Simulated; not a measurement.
**Single-point calculation, with input and output: MoTe2**

System: MoTe2 (slab, 6 atoms in the cell).
Method: DFT, HSE06, plane waves, PAW (unnamed code).

The run did not end well. The geometry comes from this level: r2scan-rvv10. Figures and captions count atoms from 1; the log counts them from 0 in places.

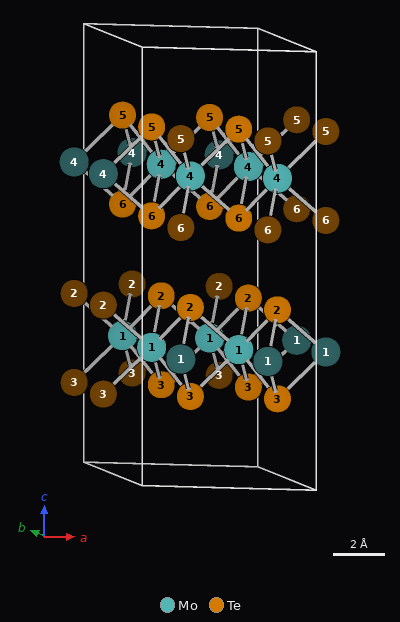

Fig. 1: The input geometry (ball-and-stick view of the 2 × 2 repeat of the cell, with the vacuum cut short, seen slightly off an axis; neighbours outside the cell are drawn fainter; atoms are numbered from 1 in the order of the input). An atom can appear more than once, as a periodic image. Near neighbours in the periodic cell (some may lie outside the picture): Mo has 6 Te at 2.72 Å; Te has 3 Mo at 2.72 Å.

The input
```yaml
crystal:
  lattice:
    - [3.5404929454, 0.0, 0.0]
    - [-1.7702464727, 3.0661568327, 0.0]
    - [0.0, 0.0, 45.5343651168]
  atoms:
    - { symbol: Mo, position: [0.3333333333, 0.6666666667, 0.2295000136] }
    - { symbol: Te, position: [0.6666666667, 0.3333333333, 0.2689414205] }
    - { symbol: Te, position: [0.6666666667, 0.3333333333, 0.1901241041] }
    - { symbol: Mo, position: [0.6666666667, 0.3333333333, 0.3854201665] }
    - { symbol: Te, position: [0.3333333333, 0.6666666667, 0.4247960761] }
    - { symbol: Te, position: [0.3333333333, 0.6666666667, 0.3459787596] }
  periodic: [true, true, false]
kpoints:
  mp_grid: { grid: [6, 6, 1] }
  band_path:
    path:
      - [0.0, 0.0, 0.0]
      - [0.5, 0.0, 0.0]
      - [0.3333333333, 0.3333333333, 0.0]
      - [0.192708, 0.195313, 0.0]
    npoints: 1
hamiltonian:
  xc: hse06
scf:
  occupations: { method: fixed }
  n_extra_bands: 5
output:
  forces: true
  stress: true
  eigenvalues: true
```

Machine: 4 threads of Arm Neoverse V1, 24 GiB of memory available, shared host.

Launched with:
```bash
dft run input.yaml --threads 4 --pin off --max-ram 5529MiB --backend cpu --events-out ev --progress --plain --runs-dir out
```

What the program printed
```
Warning: output.stress: scf.convergence.dr2_threshold = 1e-7 eV (the SCF's general default) is looser than the 6e-10 eV advised for a printed stress (1e-10 eV for each atom of the cell: 6). What an SCF threshold leaves in a stress goes as its square root, and in the free energy as the threshold itself, and one threshold admits the most on a small cell: of the crystals measured, under no hybrid functional and no lock of the moments, on runs that ended without the residual-converged pass, on stresses that held no estimate of that error, the worst erred by over 100 MPa in a component at 1e-7 eV an atom and by under 5 at 1e-10. Set scf.convergence.dr2_threshold to 6e-10 eV or tighter. The threshold is an SCF's pass mark: one that does not reach it within its budget of iterations ends unconverged, or closes short of it on a stop that the run arms, and scf.convergence.dr2_threshold's page says what that costs each kind of run
Warning: output.stress: scf.exx.energy_threshold = 1e-6 eV is looser than the 6e-8 eV advised for a stress under a hybrid functional (1e-8 eV for each atom of the cell: 6). Every SCF of the exchange loop can meet its threshold on dr2 while the loop round them stops early: no threshold on dr2 bounds what that leaves in the stress. Set scf.exx.energy_threshold to 6e-8 eV or tighter. The threshold is the loop's pass mark: a loop that does not reach it within its budget of cycles ends unconverged, and scf.exx.energy_threshold's page has the law
scf.n_extra_bands = 5 over 46 filled bands (N_el = 92.0): the run solves 51 bands
Engine: dft, aarch64-unknown-linux-gnu
Pseudopotentials: kind: paw
Pseudopotential: Mo, paw, valence charge 14, recommended cutoff 420 eV (normal), Mo.paw
Pseudopotential: Te, paw, valence charge 16, recommended cutoff 420 eV (normal), Te.paw
Functional definition: HSE06
  parameter a = 0.25
  parameter omega = 0.11/bohr
  exchange = pbe_x - a*pbe_x_sr(omega) + a*exact_x_sr(omega)
  correlation = pbe_c
davidson cushion auto → on  (no smearing: the cushion is to keep the highest requested band from converging to the state above it; pin scf.eigensolver.cushion to override)
Crystal: 6 atoms, lattice volume = 494.308 Å³
Basis set: ecut = 420 eV, 9591 PW (Γ), exchange–correlation on 48×48×640 points (8 copies of the dense FFT grid, shifted against one another)
Bands: 51, of which v1, the nominal top of the filled ones, is band 46 counted from 1 (45 counted from 0)
Symmetry: 12 space group operations
Space group: P-3m1 (ITA 164), of the structure as read, at distance tolerance 7.9e-5 Å
k-points: 7 of 36
Non-local potential: Mo, projectors of the file, l = 0: 3, l = 1: 2, l = 2: 2, l = 3: 1
Non-local potential: Te, projectors of the file, l = 0: 2, l = 1: 2, l = 2: 2, l = 3: 2
PAW form: soft (Blöchl's): semilocal exchange-correlation on the pseudo side does not see the compensation charge
PAW frozen core: Mo, regenerated for the run's functional, and the local potential with it (the file was generated under x = pbe(κ = 0.804, μ = 0.2195149727645171), c = pbe(β = 0.06672455060314922))
PAW frozen core: Te, regenerated for the run's functional, and the local potential with it (the file was generated under x = pbe(κ = 0.804, μ = 0.2195149727645171), c = pbe(β = 0.06672455060314922))
PAW one-centre angular grid: Mo, 590 points (default); XC on 64 Gauss nodes
PAW one-centre angular grid: Te, 590 points (default); XC on 64 Gauss nodes
Initial density: superposition of atomic densities (neutral atoms: chi_scale 0, normalization atom), corrected by the library's trained network
Initial wavefunctions: pseudopotential atomic-orbital guess
Functional: x = pbe(κ = 0.804, μ = 0.2195149727645171), c = pbe(β = 0.06672455060314922), warm-up for x = pbe(κ = 0.804, μ = 0.2195149727645171) + 0.25 (exact − pbe) at short range (hse, ω = 0.20786987370883472 Å⁻¹), c = pbe(β = 0.06672455060314922); HSE06 as pw.x's `hse` composes it (authors' and Libxc's form: `xc: wpbeh`)
SCF iter   1: F=—  HF=-37833.433394 eV  |F-HF|=—  |Δ(HF+E_count)|=         —  Δρ=2.64e-3  dr2=9.15e-2  ethr=1.77e-3  ⟨swp⟩=6.0  Hψ=1513  notcnv=0
preconditioner: auto → none  [insulator: Δε(μ)=1.008 eV  Ē_g=6.204 eV  n_scr=46 (ndim 8)  ℏωp=10.0 eV  f_vac=0.680]
SCF iter   2: F=—  HF=-37833.617422 eV  |F-HF|=—  |Δ(HF+E_count)|=   1.84e-1  Δρ=4.71e-3  dr2=2.22e0  ethr=9.94e-5  ⟨swp⟩=5.1  Hψ=1097  notcnv=0
SCF iter   3: F=—  HF=-37833.443650 eV  |F-HF|=—  |Δ(HF+E_count)|=   1.74e-1  Δρ=1.19e-3  dr2=1.04e-2  ethr=9.94e-5  ⟨swp⟩=4.1  Hψ=952  notcnv=0
SCF iter   4: F=—  HF=-37833.449075 eV  |F-HF|=—  |Δ(HF+E_count)|=   5.43e-3  Δρ=9.75e-4  dr2=2.11e-2  ethr=1.13e-5  ⟨swp⟩=4.0  Hψ=912  notcnv=0
iter 5 solved again at ethr=5.23e-7 eV; its pass at ethr=1.13e-5 eV (dr2=4.81e-4 eV) is discarded
SCF iter   5: F=—  HF=-37833.446744 eV  |F-HF|=—  |Δ(HF+E_count)|=   2.33e-3  Δρ=2.62e-4  dr2=5.35e-4  ethr=5.23e-7  ⟨swp⟩=3.6  Hψ=1702  notcnv=0
SCF iter   6: F=-37833.446765 eV  HF=-37833.446753 eV  |F-HF|=1.15e-5  |Δ(HF+E_count)|=   8.92e-6  Δρ=9.49e-5  dr2=2.24e-5  ethr=5.23e-7  ⟨swp⟩=2.9  Hψ=804  notcnv=0
SCF 1 stopped early in 6 iterations: F = -37833.446765 eV  dr2 = 2.24e-5
  greatest PAW one-centre occupation: 0.998 electrons in one spin orbital (limit 2), on the Mo atom at site 3 (counted from 0), in its partial waves of l = 0
Initial density: handed on by an earlier stage of this run
Initial wavefunctions: those handed on with the density
Functional: x = pbe(κ = 0.804, μ = 0.2195149727645171) + 0.25 (exact − pbe) at short range (hse, ω = 0.20786987370883472 Å⁻¹), c = pbe(β = 0.06672455060314922); HSE06 as pw.x's `hse` composes it (authors' and Libxc's form: `xc: wpbeh`)
Exchange kernel: α = 0.2500, screened, ω = 0.2079 Å⁻¹, Wigner–Seitz truncation, v(0) = 1046.1631 eV·Å³, q-mesh 6×6×1, nearest image of the exchange supercell L = 21.24 Å, pair-density grid 24×24×320, without the augmentation charges, whose exchange is taken in its separable form by FFT convolution over the k-point mesh (the finest that the files' search goes to), smooth part of the exact exchange by density-matrix convolution
Frozen-core exchange: fock
SCF iter   1: F=—  HF=-37855.162266 eV  |F-HF|=—  |Δ(HF+E_count)|=         —  Δρ=5.35e-3  dr2=3.11e-1  ethr=2.44e-7  ⟨swp⟩=9.0  Hψ=2006  notcnv=0
preconditioner: auto → none  [insulator: Δε(μ)=1.483 eV  Ē_g=7.330 eV  n_scr=46 (ndim 8)  ℏωp=10.0 eV  f_vac=0.679]
SCF iter   2: F=—  HF=-37855.296404 eV  |F-HF|=—  |Δ(HF+E_count)|=   1.34e-1  Δρ=8.34e-3  dr2=1.36e0  ethr=2.44e-7  ⟨swp⟩=7.3  Hψ=2020  notcnv=0  recentre
SCF iter   3: F=—  HF=-37855.118964 eV  |F-HF|=—  |Δ(HF+E_count)|=   1.77e-1  Δρ=2.46e-3  dr2=5.34e-2  ethr=2.44e-7  ⟨swp⟩=7.3  Hψ=1934  notcnv=0  defer=2
SCF iter   4: F=—  HF=-37855.127321 eV  |F-HF|=—  |Δ(HF+E_count)|=   8.36e-3  Δρ=1.19e-3  dr2=1.29e-2  ethr=2.44e-7  ⟨swp⟩=4.9  Hψ=1431  notcnv=0
SCF iter   5: F=—  HF=-37855.125152 eV  |F-HF|=—  |Δ(HF+E_count)|=   2.17e-3  Δρ=3.25e-4  dr2=6.85e-4  ethr=2.44e-7  ⟨swp⟩=4.9  Hψ=1149  notcnv=0
SCF iter   6: F=—  HF=-37855.127367 eV  |F-HF|=—  |Δ(HF+E_count)|=   2.22e-3  Δρ=4.07e-4  dr2=2.52e-3  ethr=2.44e-7  ⟨swp⟩=4.0  Hψ=1086  notcnv=0
SCF iter   7: F=-37855.126994 eV  HF=-37855.126996 eV  |F-HF|=1.69e-6  |Δ(HF+E_count)|=   3.71e-4  Δρ=2.21e-5  dr2=7.45e-6  ethr=2.44e-7  ⟨swp⟩=4.1  Hψ=1043  notcnv=0
SCF 2 stopped early in 7 iterations: F = -37855.126994 eV  dr2 = 7.45e-6
  Residual-converged pass: ⟨swp⟩=7.0  Hψ=1645  notcnv=0  max |occ|·‖R‖ = 6.4e-6 eV (tolerance 6.7e-6 eV)  dr2=7.38e-6  dr2_onsite=1.74e-7  max |Δocc| = 0.0e0
hybrid outer 1: dexx = +2.268e-2 eV, tail = 2.41e-4 eV
Exchange kernel: α = 0.2500, screened, ω = 0.2079 Å⁻¹, Wigner–Seitz truncation, v(0) = 1046.1631 eV·Å³, q-mesh 6×6×1, nearest image of the exchange supercell L = 21.24 Å, pair-density grid 24×24×320, without the augmentation charges, whose exchange is taken in its separable form by FFT convolution over the k-point mesh (the finest that the files' search goes to), smooth part of the exact exchange by density-matrix convolution
Frozen-core exchange: fock
SCF iter   1: F=—  HF=-37855.127148 eV  |F-HF|=—  |Δ(HF+E_count)|=         —  Δρ=2.44e-5  dr2=4.14e-6  ethr=1.31e-6  ⟨swp⟩=2.0  Hψ=791  notcnv=0
preconditioner: auto → none  [insulator: Δε(μ)=1.466 eV  Ē_g=7.239 eV  n_scr=46 (ndim 8)  ℏωp=10.0 eV  f_vac=0.679]
SCF iter   2: F=—  HF=-37855.127153 eV  |F-HF|=—  |Δ(HF+E_count)|=   4.68e-6  Δρ=1.62e-5  dr2=1.33e-6  ethr=3.95e-9  ⟨swp⟩=4.1  Hψ=1273  notcnv=0
SCF iter   3: F=—  HF=-37855.127152 eV  |F-HF|=—  |Δ(HF+E_count)|=   4.05e-7  Δρ=6.81e-6  dr2=1.80e-7  ethr=1.31e-9  ⟨swp⟩=3.0  Hψ=855  notcnv=0
SCF iter   4: F=—  HF=-37855.127153 eV  |F-HF|=—  |Δ(HF+E_count)|=   5.43e-7  Δρ=2.04e-6  dr2=4.98e-8  ethr=1.36e-10  ⟨swp⟩=4.7  Hψ=1150  notcnv=0
SCF iter   5: F=—  HF=-37855.127153 eV  |F-HF|=—  |Δ(HF+E_count)|=   3.68e-9  Δρ=3.93e-7  dr2=8.65e-9  ethr=5.12e-11  ⟨swp⟩=3.0  Hψ=814  notcnv=0
SCF iter   6: F=—  HF=-37855.127153 eV  |F-HF|=—  |Δ(HF+E_count)|=   5.32e-8  Δρ=4.96e-7  dr2=3.97e-9  ethr=2.64e-12 (applied; sched 2.31e-12)  ⟨swp⟩=5.9  Hψ=1116  notcnv=0  defer=1
SCF iter   7: F=—  HF=-37855.127153 eV  |F-HF|=—  |Δ(HF+E_count)|=  7.64e-10  Δρ=9.64e-8  dr2=1.66e-9  ethr=2.31e-12  ⟨swp⟩=3.0  Hψ=834  notcnv=0
SCF iter   8: F=-37855.127153 eV  HF=-37855.127153 eV  |F-HF|=2.18e-11  |Δ(HF+E_count)|=   7.27e-9  Δρ=1.63e-7  dr2=4.12e-10  ethr=2.22e-12 (applied; sched 1.00e-12)  ⟨swp⟩=5.6  Hψ=925  notcnv=0
SCF 3 converged in 8 iterations: F = -37855.127153 eV  dr2 = 4.12e-10
  Residual-converged pass: ⟨swp⟩=4.0  Hψ=894  notcnv=0  max |occ|·‖R‖ = 7.6e-7 eV (tolerance 7.7e-7 eV)  dr2=4.10e-10  dr2_onsite=6.65e-12  max |Δocc| = 0.0e0
```

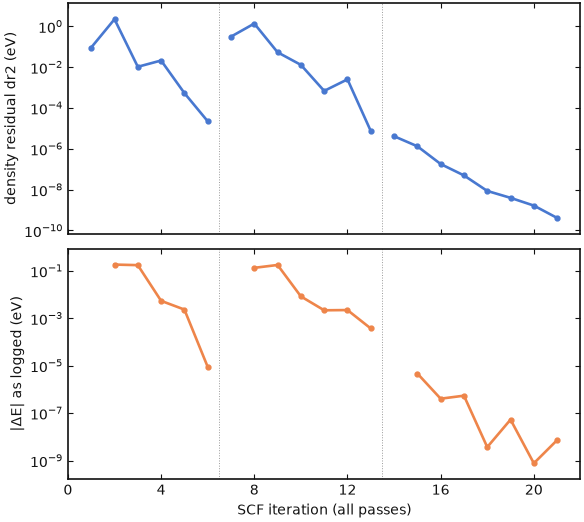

Fig. 2: Convergence of the self-consistent field: density residual dr2 and size of the energy change against the SCF iteration. The run starts with a semilocal functional; after that each stretch between dotted lines is one SCF of the hybrid functional between two exact rebuilds of the exchange operator by the outer loop. Early passes are stopped at a loose threshold. The passes take 6, 7 and 8 iterations.

```
hybrid outer 2: dexx = +7.016e-6 eV, tail = 4.26e-8 eV, Δε = 2.58e-3 eV (about 6.83e-5 eV left of the loop's levels), ΔF = 3.62e-3 eV/Å (tail 6.85e-4)
NSCF: frozen V_eff on 4 k-points
```

Outcome

| quantity | value |
| --- | --- |
| outcome | stopped at the time limit |
| wall time | 9.6 min (CPU time 37 min) |
| peak memory | 4.1 GiB |

What went wrong

The run was cut off by its time limit, so the output is incomplete. The program warns: the exchange loop's threshold is looser than advised for the stress; the SCF threshold is looser than advised for the printed stress.
